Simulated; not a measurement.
**Run report: GeH₂Cl₂O, molecular dynamics (part 1 of 5)**

System: GeH₂Cl₂O.
Method: RHF/def2-SVP.

It belongs to a series of runs on one base structure; here: dynamics from the start. Figures and captions count atoms from 1; the log counts them from 0 in places.

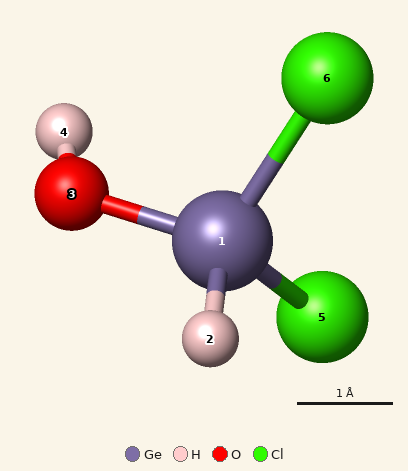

Figure 1. The starting structure (ball-and-stick view, seen at a tilt; atoms are numbered from 1 in the order of the input). Sticks mark near contacts. Bond lengths as drawn: Cl–Ge 2.15 Å, Ge–H 1.51 Å, Ge–O 1.73 Å and H–O 0.95 Å.

Input file
```yaml
crystal:
  periodic: [false, false, false]
  atoms:
    - { symbol: Ge, position_ang: [-0.005547, -0.100437, 0.11584] }
    - { symbol: H, position_ang: [-0.153983, 0.052349, 1.609866] }
    - { symbol: O, position_ang: [1.673716, -0.310584, -0.265492] }
    - { symbol: H, position_ang: [1.922537, -0.426264, -1.170977] }
    - { symbol: Cl, position_ang: [-0.759108, 1.626081, -0.913081] }
    - { symbol: Cl, position_ang: [-1.114216, -1.793245, -0.600256] }
basis:
  gaussian: { orbitals: def2-SVP }
hamiltonian:
  xc: hf
md:
  timestep: 0.5
  n_steps: 150
  ensemble: nvt_langevin
  temperature: 1000.0
  initial_velocities: maxwell_boltzmann
  seed: 766372
  friction: 0.02
  temperature_schedule:
    - { n_steps: 37, end_temperature: 1000.0 }
    - { n_steps: 113, end_temperature: 3000.0 }
```

Run on 1 thread of Intel Xeon @ 2.60GHz (Ice Lake), 24 GiB of memory available, shared host.

Run as:
```bash
dft run input.yaml --threads 1 --pin off --max-ram 2048MiB --backend cpu --events-out ev --progress --plain --runs-dir out
```

Output
```
Engine: dft, x86_64-unknown-linux-gnu
Functional definition: HF
  exchange = exact_x
  correlation = 0
923 factors; integrals over basis functions are off by at most 3.3e-4 eV
mean field evaluation 1: about -83533.4695 eV, gradient 3.5e1 eV
mean field evaluation 2: about -83533.5015 eV, gradient 3.5e1 eV
mean field evaluation 4: about -83536.1222 eV, gradient 2.4e0 eV
mean field evaluation 8: about -83536.1449 eV, gradient 1.4e-4 eV
mean field -83536.14493941 eV, -3069.8967036907 hartree, gradient 1.3e-5 eV, S^2 0.000000; 0 other end points of the search recorded, 0 dependent functions left out
the calculation of the forces begins
reference -83536.14493941 eV, -3069.8967036907 hartree; 38, 38 occupied and 54, 54 virtual orbitals, 923 factors
md step     0: t =     0.00 fs  T =   833.3 K (target 1000.0 K)  F+E_penalty+E_count = -83536.14493941 eV  E_kin = 0.646300 eV  (33 SCF iters)
these checks for a lower state are left out or cut short: starts, cluster_reference, orbital_swaps, neighbouring_geometries, increment
923 factors; integrals over basis functions are off by at most 3.2e-4 eV
mean field evaluation 16: about -83536.1296 eV, gradient 1.6e-3 eV
mean field -83536.12958789 eV, -3069.8961395326 hartree, gradient 2.2e-5 eV, S^2 0.000000; 0 other end points of the search recorded, 0 dependent functions left out
the calculation of the forces begins
reference -83536.12958789 eV, -3069.8961395326 hartree; 38, 38 occupied and 54, 54 virtual orbitals, 923 factors
md step     1: t =     0.50 fs  T =   910.5 K (target 1000.0 K)  F+E_penalty+E_count = -83536.12958789 eV  E_kin = 0.706131 eV  (34 SCF iters)
[... from here on the SCF iterations and repeated set-up lines of each step are left out, up to the last step ...]
md step     2: t =     1.00 fs  T =   849.6 K (target 1000.0 K)  F+E_penalty+E_count = -83536.09415408 eV  E_kin = 0.658943 eV  (35 SCF iters)
md step     3: t =     1.50 fs  T =   767.1 K (target 1000.0 K)  F+E_penalty+E_count = -83536.05879210 eV  E_kin = 0.594967 eV  (34 SCF iters)
md step     4: t =     2.00 fs  T =   641.5 K (target 1000.0 K)  F+E_penalty+E_count = -83536.04004005 eV  E_kin = 0.497538 eV  (34 SCF iters)
md step     5: t =     2.50 fs  T =   668.6 K (target 1000.0 K)  F+E_penalty+E_count = -83536.03845343 eV  E_kin = 0.518512 eV  (35 SCF iters)
md step     6: t =     3.00 fs  T =   774.3 K (target 1000.0 K)  F+E_penalty+E_count = -83536.04350663 eV  E_kin = 0.600479 eV  (35 SCF iters)
md step     7: t =     3.50 fs  T =   886.1 K (target 1000.0 K)  F+E_penalty+E_count = -83536.04943294 eV  E_kin = 0.687196 eV  (35 SCF iters)
md step     8: t =     4.00 fs  T =   789.1 K (target 1000.0 K)  F+E_penalty+E_count = -83536.04817637 eV  E_kin = 0.612031 eV  (35 SCF iters)
md step     9: t =     4.50 fs  T =   845.3 K (target 1000.0 K)  F+E_penalty+E_count = -83536.03372402 eV  E_kin = 0.655589 eV  (35 SCF iters)
md step    10: t =     5.00 fs  T =   823.1 K (target 1000.0 K)  F+E_penalty+E_count = -83536.00218176 eV  E_kin = 0.638377 eV  (35 SCF iters)
md step    11: t =     5.50 fs  T =   784.5 K (target 1000.0 K)  F+E_penalty+E_count = -83535.96379552 eV  E_kin = 0.608450 eV  (35 SCF iters)
md step    12: t =     6.00 fs  T =   817.6 K (target 1000.0 K)  F+E_penalty+E_count = -83535.94811811 eV  E_kin = 0.634076 eV  (35 SCF iters)
md step    13: t =     6.50 fs  T =   833.3 K (target 1000.0 K)  F+E_penalty+E_count = -83535.95238922 eV  E_kin = 0.646281 eV  (35 SCF iters)
md step    14: t =     7.00 fs  T =   843.2 K (target 1000.0 K)  F+E_penalty+E_count = -83535.94960931 eV  E_kin = 0.653937 eV  (35 SCF iters)
md step    15: t =     7.50 fs  T =   800.0 K (target 1000.0 K)  F+E_penalty+E_count = -83535.93364747 eV  E_kin = 0.620430 eV  (35 SCF iters)
md step    16: t =     8.00 fs  T =   709.1 K (target 1000.0 K)  F+E_penalty+E_count = -83535.90703422 eV  E_kin = 0.549915 eV  (35 SCF iters)
md step    17: t =     8.50 fs  T =   652.6 K (target 1000.0 K)  F+E_penalty+E_count = -83535.87709230 eV  E_kin = 0.506100 eV  (35 SCF iters)
md step    18: t =     9.00 fs  T =   628.9 K (target 1000.0 K)  F+E_penalty+E_count = -83535.84857452 eV  E_kin = 0.487745 eV  (34 SCF iters)
md step    19: t =     9.50 fs  T =   643.0 K (target 1000.0 K)  F+E_penalty+E_count = -83535.82785486 eV  E_kin = 0.498667 eV  (35 SCF iters)
md step    20: t =    10.00 fs  T =   675.1 K (target 1000.0 K)  F+E_penalty+E_count = -83535.82233126 eV  E_kin = 0.523573 eV  (35 SCF iters)
md step    21: t =    10.50 fs  T =   714.3 K (target 1000.0 K)  F+E_penalty+E_count = -83535.82824699 eV  E_kin = 0.553997 eV  (35 SCF iters)
md step    22: t =    11.00 fs  T =   774.6 K (target 1000.0 K)  F+E_penalty+E_count = -83535.84061978 eV  E_kin = 0.600721 eV  (34 SCF iters)
md step    23: t =    11.50 fs  T =   824.9 K (target 1000.0 K)  F+E_penalty+E_count = -83535.84372211 eV  E_kin = 0.639749 eV  (35 SCF iters)
md step    24: t =    12.00 fs  T =   803.1 K (target 1000.0 K)  F+E_penalty+E_count = -83535.83001614 eV  E_kin = 0.622820 eV  (34 SCF iters)
md step    25: t =    12.50 fs  T =   760.2 K (target 1000.0 K)  F+E_penalty+E_count = -83535.80860002 eV  E_kin = 0.589569 eV  (35 SCF iters)
md step    26: t =    13.00 fs  T =   752.8 K (target 1000.0 K)  F+E_penalty+E_count = -83535.79583188 eV  E_kin = 0.583864 eV  (35 SCF iters)
md step    27: t =    13.50 fs  T =   678.3 K (target 1000.0 K)  F+E_penalty+E_count = -83535.80271733 eV  E_kin = 0.526091 eV  (35 SCF iters)
md step    28: t =    14.00 fs  T =   593.0 K (target 1000.0 K)  F+E_penalty+E_count = -83535.82450985 eV  E_kin = 0.459908 eV  (34 SCF iters)
md step    29: t =    14.50 fs  T =   604.5 K (target 1000.0 K)  F+E_penalty+E_count = -83535.84136802 eV  E_kin = 0.468840 eV  (35 SCF iters)
md step    30: t =    15.00 fs  T =   602.1 K (target 1000.0 K)  F+E_penalty+E_count = -83535.84122631 eV  E_kin = 0.466945 eV  (34 SCF iters)
md step    31: t =    15.50 fs  T =   594.6 K (target 1000.0 K)  F+E_penalty+E_count = -83535.82803505 eV  E_kin = 0.461167 eV  (35 SCF iters)
md step    32: t =    16.00 fs  T =   601.7 K (target 1000.0 K)  F+E_penalty+E_count = -83535.81421536 eV  E_kin = 0.466632 eV  (35 SCF iters)
md step    33: t =    16.50 fs  T =   641.7 K (target 1000.0 K)  F+E_penalty+E_count = -83535.81086858 eV  E_kin = 0.497689 eV  (36 SCF iters)
md step    34: t =    17.00 fs  T =   598.4 K (target 1000.0 K)  F+E_penalty+E_count = -83535.81818398 eV  E_kin = 0.464129 eV  (35 SCF iters)
md step    35: t =    17.50 fs  T =   663.5 K (target 1000.0 K)  F+E_penalty+E_count = -83535.83525989 eV  E_kin = 0.514586 eV  (36 SCF iters)
md step    36: t =    18.00 fs  T =   769.9 K (target 1000.0 K)  F+E_penalty+E_count = -83535.86058286 eV  E_kin = 0.597066 eV  (35 SCF iters)
md step    37: t =    18.50 fs  T =   787.6 K (target 1000.0 K)  F+E_penalty+E_count = -83535.88464633 eV  E_kin = 0.610807 eV  (35 SCF iters)
md step    38: t =    19.00 fs  T =   857.2 K (target 1008.8 K)  F+E_penalty+E_count = -83535.89890373 eV  E_kin = 0.664845 eV  (34 SCF iters)
md step    39: t =    19.50 fs  T =   888.8 K (target 1026.5 K)  F+E_penalty+E_count = -83535.90337558 eV  E_kin = 0.689334 eV  (34 SCF iters)
md step    40: t =    20.00 fs  T =   884.6 K (target 1044.2 K)  F+E_penalty+E_count = -83535.89863282 eV  E_kin = 0.686071 eV  (35 SCF iters)
md step    41: t =    20.50 fs  T =   891.7 K (target 1061.9 K)  F+E_penalty+E_count = -83535.88643535 eV  E_kin = 0.691565 eV  (35 SCF iters)
md step    42: t =    21.00 fs  T =   837.5 K (target 1079.6 K)  F+E_penalty+E_count = -83535.87681878 eV  E_kin = 0.649564 eV  (35 SCF iters)
md step    43: t =    21.50 fs  T =   870.1 K (target 1097.3 K)  F+E_penalty+E_count = -83535.87859183 eV  E_kin = 0.674829 eV  (35 SCF iters)
md step    44: t =    22.00 fs  T =   867.8 K (target 1115.0 K)  F+E_penalty+E_count = -83535.88538218 eV  E_kin = 0.673021 eV  (35 SCF iters)
md step    45: t =    22.50 fs  T =   846.4 K (target 1132.7 K)  F+E_penalty+E_count = -83535.89082496 eV  E_kin = 0.656442 eV  (35 SCF iters)
md step    46: t =    23.00 fs  T =   929.4 K (target 1150.4 K)  F+E_penalty+E_count = -83535.88855731 eV  E_kin = 0.720812 eV  (34 SCF iters)
md step    47: t =    23.50 fs  T =   942.8 K (target 1168.1 K)  F+E_penalty+E_count = -83535.87645548 eV  E_kin = 0.731224 eV  (34 SCF iters)
md step    48: t =    24.00 fs  T =   940.4 K (target 1185.8 K)  F+E_penalty+E_count = -83535.85987619 eV  E_kin = 0.729343 eV  (34 SCF iters)
md step    49: t =    24.50 fs  T =   851.4 K (target 1203.5 K)  F+E_penalty+E_count = -83535.84355199 eV  E_kin = 0.660327 eV  (34 SCF iters)
md step    50: t =    25.00 fs  T =   922.3 K (target 1221.2 K)  F+E_penalty+E_count = -83535.83352921 eV  E_kin = 0.715322 eV  (34 SCF iters)
md step    51: t =    25.50 fs  T =   841.2 K (target 1238.9 K)  F+E_penalty+E_count = -83535.82613890 eV  E_kin = 0.652364 eV  (35 SCF iters)
md step    52: t =    26.00 fs  T =   808.0 K (target 1256.6 K)  F+E_penalty+E_count = -83535.82113936 eV  E_kin = 0.626676 eV  (34 SCF iters)
md step    53: t =    26.50 fs  T =   818.3 K (target 1274.3 K)  F+E_penalty+E_count = -83535.81692137 eV  E_kin = 0.634662 eV  (35 SCF iters)
md step    54: t =    27.00 fs  T =   703.0 K (target 1292.0 K)  F+E_penalty+E_count = -83535.80814635 eV  E_kin = 0.545249 eV  (35 SCF iters)
md step    55: t =    27.50 fs  T =   695.6 K (target 1309.7 K)  F+E_penalty+E_count = -83535.79622508 eV  E_kin = 0.539505 eV  (34 SCF iters)
md step    56: t =    28.00 fs  T =   670.1 K (target 1327.4 K)  F+E_penalty+E_count = -83535.78781202 eV  E_kin = 0.519709 eV  (35 SCF iters)
md step    57: t =    28.50 fs  T =   719.9 K (target 1345.1 K)  F+E_penalty+E_count = -83535.78292693 eV  E_kin = 0.558333 eV  (36 SCF iters)
md step    58: t =    29.00 fs  T =   726.5 K (target 1362.8 K)  F+E_penalty+E_count = -83535.77994612 eV  E_kin = 0.563412 eV  (35 SCF iters)
md step    59: t =    29.50 fs  T =   638.7 K (target 1380.5 K)  F+E_penalty+E_count = -83535.78127906 eV  E_kin = 0.495361 eV  (35 SCF iters)
md step    60: t =    30.00 fs  T =   618.6 K (target 1398.2 K)  F+E_penalty+E_count = -83535.78368258 eV  E_kin = 0.479765 eV  (36 SCF iters)
md step    61: t =    30.50 fs  T =   631.5 K (target 1415.9 K)  F+E_penalty+E_count = -83535.78302780 eV  E_kin = 0.489732 eV  (34 SCF iters)
md step    62: t =    31.00 fs  T =   638.4 K (target 1433.6 K)  F+E_penalty+E_count = -83535.77963138 eV  E_kin = 0.495110 eV  (35 SCF iters)
md step    63: t =    31.50 fs  T =   753.0 K (target 1451.3 K)  F+E_penalty+E_count = -83535.78137981 eV  E_kin = 0.584033 eV  (28 SCF iters)
md step    64: t =    32.00 fs  T =   762.6 K (target 1469.0 K)  F+E_penalty+E_count = -83535.78894270 eV  E_kin = 0.591408 eV  (35 SCF iters)
md step    65: t =    32.50 fs  T =   853.1 K (target 1486.7 K)  F+E_penalty+E_count = -83535.79769911 eV  E_kin = 0.661625 eV  (36 SCF iters)
md step    66: t =    33.00 fs  T =   834.3 K (target 1504.4 K)  F+E_penalty+E_count = -83535.80564452 eV  E_kin = 0.647029 eV  (35 SCF iters)
md step    67: t =    33.50 fs  T =   931.9 K (target 1522.1 K)  F+E_penalty+E_count = -83535.81221042 eV  E_kin = 0.722738 eV  (35 SCF iters)
md step    68: t =    34.00 fs  T =   941.2 K (target 1539.8 K)  F+E_penalty+E_count = -83535.81346909 eV  E_kin = 0.729935 eV  (35 SCF iters)
md step    69: t =    34.50 fs  T =  1041.7 K (target 1557.5 K)  F+E_penalty+E_count = -83535.81188678 eV  E_kin = 0.807906 eV  (35 SCF iters)
md step    70: t =    35.00 fs  T =  1020.5 K (target 1575.2 K)  F+E_penalty+E_count = -83535.81662323 eV  E_kin = 0.791473 eV  (35 SCF iters)
md step    71: t =    35.50 fs  T =   915.9 K (target 1592.9 K)  F+E_penalty+E_count = -83535.82392991 eV  E_kin = 0.710355 eV  (34 SCF iters)
md step    72: t =    36.00 fs  T =   891.3 K (target 1610.6 K)  F+E_penalty+E_count = -83535.83167807 eV  E_kin = 0.691285 eV  (35 SCF iters)
md step    73: t =    36.50 fs  T =   821.0 K (target 1628.3 K)  F+E_penalty+E_count = -83535.83559932 eV  E_kin = 0.636723 eV  (35 SCF iters)
md step    74: t =    37.00 fs  T =   847.9 K (target 1646.0 K)  F+E_penalty+E_count = -83535.83797600 eV  E_kin = 0.657589 eV  (36 SCF iters)
md step    75: t =    37.50 fs  T =   879.6 K (target 1663.7 K)  F+E_penalty+E_count = -83535.83971273 eV  E_kin = 0.682188 eV  (35 SCF iters)
md step    76: t =    38.00 fs  T =   844.8 K (target 1681.4 K)  F+E_penalty+E_count = -83535.84013595 eV  E_kin = 0.655204 eV  (34 SCF iters)
md step    77: t =    38.50 fs  T =   854.0 K (target 1699.1 K)  F+E_penalty+E_count = -83535.84381973 eV  E_kin = 0.662316 eV  (34 SCF iters)
md step    78: t =    39.00 fs  T =   922.3 K (target 1716.8 K)  F+E_penalty+E_count = -83535.85849757 eV  E_kin = 0.715314 eV  (35 SCF iters)
md step    79: t =    39.50 fs  T =   928.5 K (target 1734.5 K)  F+E_penalty+E_count = -83535.88583929 eV  E_kin = 0.720090 eV  (35 SCF iters)
md step    80: t =    40.00 fs  T =  1053.6 K (target 1752.2 K)  F+E_penalty+E_count = -83535.91895446 eV  E_kin = 0.817138 eV  (34 SCF iters)
md step    81: t =    40.50 fs  T =  1137.1 K (target 1769.9 K)  F+E_penalty+E_count = -83535.95458624 eV  E_kin = 0.881856 eV  (35 SCF iters)
md step    82: t =    41.00 fs  T =  1348.0 K (target 1787.6 K)  F+E_penalty+E_count = -83535.98606925 eV  E_kin = 1.045459 eV  (34 SCF iters)
md step    83: t =    41.50 fs  T =  1477.2 K (target 1805.3 K)  F+E_penalty+E_count = -83536.00180899 eV  E_kin = 1.145694 eV  (34 SCF iters)
md step    84: t =    42.00 fs  T =  1534.8 K (target 1823.0 K)  F+E_penalty+E_count = -83536.00032603 eV  E_kin = 1.190337 eV  (35 SCF iters)
md step    85: t =    42.50 fs  T =  1730.0 K (target 1840.7 K)  F+E_penalty+E_count = -83535.98906722 eV  E_kin = 1.341713 eV  (35 SCF iters)
md step    86: t =    43.00 fs  T =  1550.1 K (target 1858.4 K)  F+E_penalty+E_count = -83535.97122528 eV  E_kin = 1.202196 eV  (34 SCF iters)
md step    87: t =    43.50 fs  T =  1505.2 K (target 1876.1 K)  F+E_penalty+E_count = -83535.95061752 eV  E_kin = 1.167353 eV  (35 SCF iters)
md step    88: t =    44.00 fs  T =  1634.2 K (target 1893.8 K)  F+E_penalty+E_count = -83535.92941350 eV  E_kin = 1.267450 eV  (35 SCF iters)
md step    89: t =    44.50 fs  T =  1648.6 K (target 1911.5 K)  F+E_penalty+E_count = -83535.91207411 eV  E_kin = 1.278594 eV  (35 SCF iters)
md step    90: t =    45.00 fs  T =  1542.3 K (target 1929.2 K)  F+E_penalty+E_count = -83535.90003525 eV  E_kin = 1.196153 eV  (35 SCF iters)
md step    91: t =    45.50 fs  T =  1485.0 K (target 1946.9 K)  F+E_penalty+E_count = -83535.88924825 eV  E_kin = 1.151687 eV  (35 SCF iters)
md step    92: t =    46.00 fs  T =  1400.3 K (target 1964.6 K)  F+E_penalty+E_count = -83535.87930144 eV  E_kin = 1.085984 eV  (35 SCF iters)
md step    93: t =    46.50 fs  T =  1464.3 K (target 1982.3 K)  F+E_penalty+E_count = -83535.87702305 eV  E_kin = 1.135651 eV  (34 SCF iters)
md step    94: t =    47.00 fs  T =  1602.0 K (target 2000.0 K)  F+E_penalty+E_count = -83535.88757340 eV  E_kin = 1.242420 eV  (34 SCF iters)
md step    95: t =    47.50 fs  T =  1586.6 K (target 2017.7 K)  F+E_penalty+E_count = -83535.89902573 eV  E_kin = 1.230465 eV  (35 SCF iters)
md step    96: t =    48.00 fs  T =  1637.5 K (target 2035.4 K)  F+E_penalty+E_count = -83535.90094254 eV  E_kin = 1.270003 eV  (35 SCF iters)
md step    97: t =    48.50 fs  T =  1351.2 K (target 2053.1 K)  F+E_penalty+E_count = -83535.89700150 eV  E_kin = 1.047935 eV  (35 SCF iters)
md step    98: t =    49.00 fs  T =  1521.1 K (target 2070.8 K)  F+E_penalty+E_count = -83535.88716785 eV  E_kin = 1.179668 eV  (34 SCF iters)
md step    99: t =    49.50 fs  T =  1415.5 K (target 2088.5 K)  F+E_penalty+E_count = -83535.86113663 eV  E_kin = 1.097799 eV  (35 SCF iters)
md step   100: t =    50.00 fs  T =  1331.8 K (target 2106.2 K)  F+E_penalty+E_count = -83535.82740616 eV  E_kin = 1.032900 eV  (35 SCF iters)
md step   101: t =    50.50 fs  T =  1316.9 K (target 2123.9 K)  F+E_penalty+E_count = -83535.79781686 eV  E_kin = 1.021338 eV  (35 SCF iters)
md step   102: t =    51.00 fs  T =  1213.2 K (target 2141.6 K)  F+E_penalty+E_count = -83535.77683636 eV  E_kin = 0.940899 eV  (35 SCF iters)
md step   103: t =    51.50 fs  T =  1164.0 K (target 2159.3 K)  F+E_penalty+E_count = -83535.76673864 eV  E_kin = 0.902716 eV  (36 SCF iters)
md step   104: t =    52.00 fs  T =  1261.2 K (target 2177.0 K)  F+E_penalty+E_count = -83535.76503586 eV  E_kin = 0.978147 eV  (35 SCF iters)
md step   105: t =    52.50 fs  T =  1213.7 K (target 2194.7 K)  F+E_penalty+E_count = -83535.76400815 eV  E_kin = 0.941273 eV  (35 SCF iters)
md step   106: t =    53.00 fs  T =  1315.5 K (target 2212.4 K)  F+E_penalty+E_count = -83535.76109562 eV  E_kin = 1.020216 eV  (35 SCF iters)
md step   107: t =    53.50 fs  T =  1202.0 K (target 2230.1 K)  F+E_penalty+E_count = -83535.75997025 eV  E_kin = 0.932207 eV  (35 SCF iters)
md step   108: t =    54.00 fs  T =  1548.3 K (target 2247.8 K)  F+E_penalty+E_count = -83535.76659028 eV  E_kin = 1.200804 eV  (34 SCF iters)
md step   109: t =    54.50 fs  T =  1744.7 K (target 2265.5 K)  F+E_penalty+E_count = -83535.78489578 eV  E_kin = 1.353131 eV  (34 SCF iters)
md step   110: t =    55.00 fs  T =  1731.9 K (target 2283.2 K)  F+E_penalty+E_count = -83535.80801768 eV  E_kin = 1.343225 eV  (35 SCF iters)
md step   111: t =    55.50 fs  T =  1897.5 K (target 2300.9 K)  F+E_penalty+E_count = -83535.81796304 eV  E_kin = 1.471642 eV  (34 SCF iters)
md step   112: t =    56.00 fs  T =  1800.3 K (target 2318.6 K)  F+E_penalty+E_count = -83535.80294872 eV  E_kin = 1.396246 eV  (34 SCF iters)
md step   113: t =    56.50 fs  T =  1812.1 K (target 2336.3 K)  F+E_penalty+E_count = -83535.77235774 eV  E_kin = 1.405384 eV  (35 SCF iters)
md step   114: t =    57.00 fs  T =  1801.7 K (target 2354.0 K)  F+E_penalty+E_count = -83535.73710204 eV  E_kin = 1.397306 eV  (35 SCF iters)
md step   115: t =    57.50 fs  T =  1741.6 K (target 2371.7 K)  F+E_penalty+E_count = -83535.71160590 eV  E_kin = 1.350749 eV  (34 SCF iters)
md step   116: t =    58.00 fs  T =  1668.5 K (target 2389.4 K)  F+E_penalty+E_count = -83535.69777645 eV  E_kin = 1.294032 eV  (35 SCF iters)
md step   117: t =    58.50 fs  T =  1684.8 K (target 2407.1 K)  F+E_penalty+E_count = -83535.68268437 eV  E_kin = 1.306680 eV  (35 SCF iters)
md step   118: t =    59.00 fs  T =  1409.4 K (target 2424.8 K)  F+E_penalty+E_count = -83535.66555190 eV  E_kin = 1.093100 eV  (35 SCF iters)
md step   119: t =    59.50 fs  T =  1433.3 K (target 2442.5 K)  F+E_penalty+E_count = -83535.65885746 eV  E_kin = 1.111640 eV  (35 SCF iters)
md step   120: t =    60.00 fs  T =  1332.6 K (target 2460.2 K)  F+E_penalty+E_count = -83535.67013312 eV  E_kin = 1.033500 eV  (35 SCF iters)
md step   121: t =    60.50 fs  T =  1273.8 K (target 2477.9 K)  F+E_penalty+E_count = -83535.70140464 eV  E_kin = 0.987912 eV  (35 SCF iters)
md step   122: t =    61.00 fs  T =  1515.1 K (target 2495.6 K)  F+E_penalty+E_count = -83535.74310040 eV  E_kin = 1.175044 eV  (34 SCF iters)
md step   123: t =    61.50 fs  T =  1491.6 K (target 2513.3 K)  F+E_penalty+E_count = -83535.77522761 eV  E_kin = 1.156860 eV  (35 SCF iters)
md step   124: t =    62.00 fs  T =  1743.3 K (target 2531.0 K)  F+E_penalty+E_count = -83535.78282914 eV  E_kin = 1.352050 eV  (34 SCF iters)
md step   125: t =    62.50 fs  T =  1752.0 K (target 2548.7 K)  F+E_penalty+E_count = -83535.76224677 eV  E_kin = 1.358789 eV  (34 SCF iters)
md step   126: t =    63.00 fs  T =  1650.5 K (target 2566.4 K)  F+E_penalty+E_count = -83535.72233177 eV  E_kin = 1.280044 eV  (34 SCF iters)
md step   127: t =    63.50 fs  T =  1693.1 K (target 2584.1 K)  F+E_penalty+E_count = -83535.66962541 eV  E_kin = 1.313106 eV  (35 SCF iters)
md step   128: t =    64.00 fs  T =  1548.7 K (target 2601.8 K)  F+E_penalty+E_count = -83535.61549315 eV  E_kin = 1.201137 eV  (35 SCF iters)
md step   129: t =    64.50 fs  T =  1571.9 K (target 2619.5 K)  F+E_penalty+E_count = -83535.57327779 eV  E_kin = 1.219102 eV  (35 SCF iters)
md step   130: t =    65.00 fs  T =  1523.9 K (target 2637.2 K)  F+E_penalty+E_count = -83535.54962626 eV  E_kin = 1.181852 eV  (35 SCF iters)
md step   131: t =    65.50 fs  T =  1637.2 K (target 2654.9 K)  F+E_penalty+E_count = -83535.54212174 eV  E_kin = 1.269775 eV  (34 SCF iters)
md step   132: t =    66.00 fs  T =  1723.5 K (target 2672.6 K)  F+E_penalty+E_count = -83535.53983850 eV  E_kin = 1.336676 eV  (35 SCF iters)
md step   133: t =    66.50 fs  T =  1697.2 K (target 2690.3 K)  F+E_penalty+E_count = -83535.53187634 eV  E_kin = 1.316262 eV  (35 SCF iters)
```

The run behind this (6 atoms in its input) took 5.7 min of wall time on one thread of Intel Xeon at 2.6 GHz (Ice Lake). The machine was shared with other jobs. The program was a development build.
